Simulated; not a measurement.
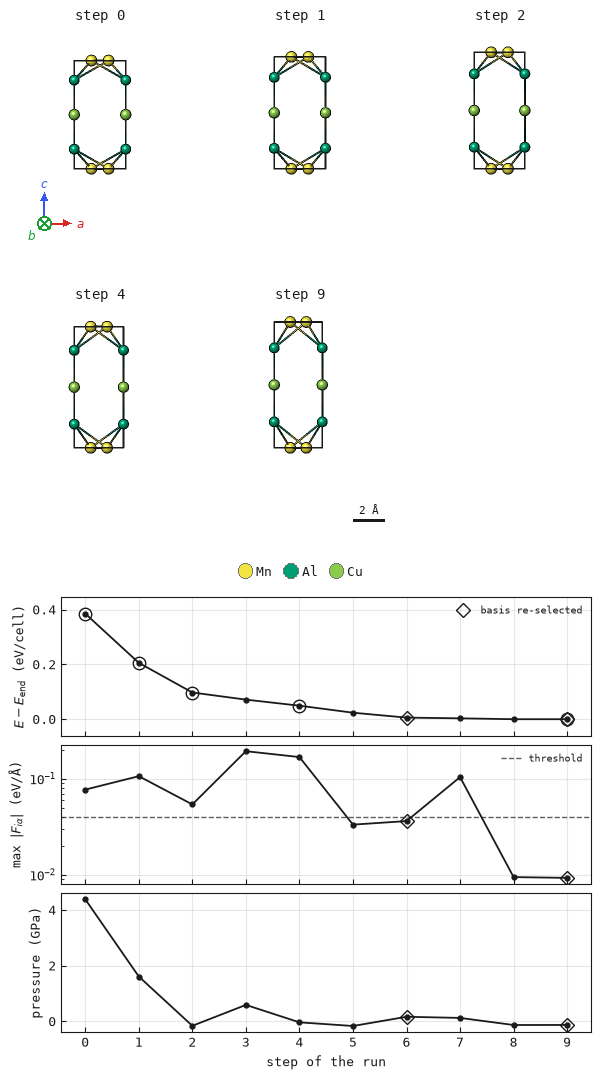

Frames of a relaxation of a crystal of Mn₂Al₂Cu (a generated structure, set up in P6/mmm) (coarse preliminary run), marked on the history of the run. The picture is a ball-and-stick view of the cell of the calculation, seen along the b axis.

The calculation used an electronic-structure code, DFT PBE, scalar-relativistic, plane waves, PAW.

The input:
```yaml
crystal:
  lattice:
    - [3.8881568562, 0.0, 0.0]
    - [-1.9440784281, 3.3672426113, 0.0]
    - [0.0, 0.0, 7.0772171801]
  atoms:
    - { symbol: Mn, position: [0.3333333333, 0.6666666667, 0.0], spin: 4.0 }
    - { symbol: Mn, position: [0.6666666667, 0.3333333333, 0.0], spin: -4.0 }
    - { symbol: Al, position: [0.0, 0.0, 0.1807914453] }
    - { symbol: Al, position: [0.0, 0.0, 0.8192085547] }
    - { symbol: Cu, position: [0.0, 0.0, 0.5] }
basis:
  ecutwfc: 420
kpoints:
  mp_grid: { grid: [6, 6, 4] }
hamiltonian:
  xc: pbe
scf:
  occupations: { method: gaussian, width: 0.1 }
  lower_state_search: "off"
output:
  forces: true
  stress: true
  eigenvalues: true
  populations: true
magnetization:
  spin_polarized: true
relax:
  adjacent_minimum: "off"
  f_tol: 0.04
  max_steps: 70
  cell: { stress_tol: 0.4 }
```

Command:
```bash
dft run input.yaml --threads 1 --pin off --max-ram 2560MiB --backend cpu --events-out ev --progress --plain --runs-dir out
```

Q: What happens along the run?

A: The largest moves relative to the cell, 0.21 Å, are those of Al3 and Al4. Al4 goes along −c. Cu and Mn stay in place. The volume changes by +1.1 %, with a = b 3.888 → 3.627 Å (−6.7 %), c 7.077 → 8.225 Å (+16.2 %). Near-neighbour distances that change, for instance: Al3–Al4 2.559 → 3.388 Å, Al3–Cu5 2.259 → 2.418 Å, Mn1–Mn2 2.245 → 2.094 Å, Mn1–Al3 2.584 → 2.693 Å. The space group stays P6/mmm (No. 191). After 7 accepted moves (9 points after the start) the energy has fallen by 0.385 eV per cell of the calculation. The largest force component goes from 0.077 to 0.0093 eV/Å. Pressure: 4.38 GPa at the start and −0.13 GPa at the end. At 2 points the geometry stayed and the basis and grid were re-selected for the new cell (energy shift of 17.9 meV per cell of the calculation at most each time). The program noted that the starting moments weren't kept. The run may lie on a higher electronic state than the lowest, so the end point isn't shown to be the ground-state structure. Cost: 4.9 min on 1 thread of Arm Neoverse V2, on a shared host, peak memory 0.42 GiB. From step 0 to 1: volume +2.5 %, energy −0.180 eV per cell of the calculation. From step 1 to 2: Al atoms move most (0.02 Å), volume +1.4 %, energy −0.108 eV per cell of the calculation. From step 2 to 4: Al atoms move most (0.08 Å), volume −1.4 %, energy −48.1 meV per cell of the calculation. From step 4 to 9: Al atoms move most (0.09 Å), volume −1.4 %, energy −49.4 meV per cell of the calculation.
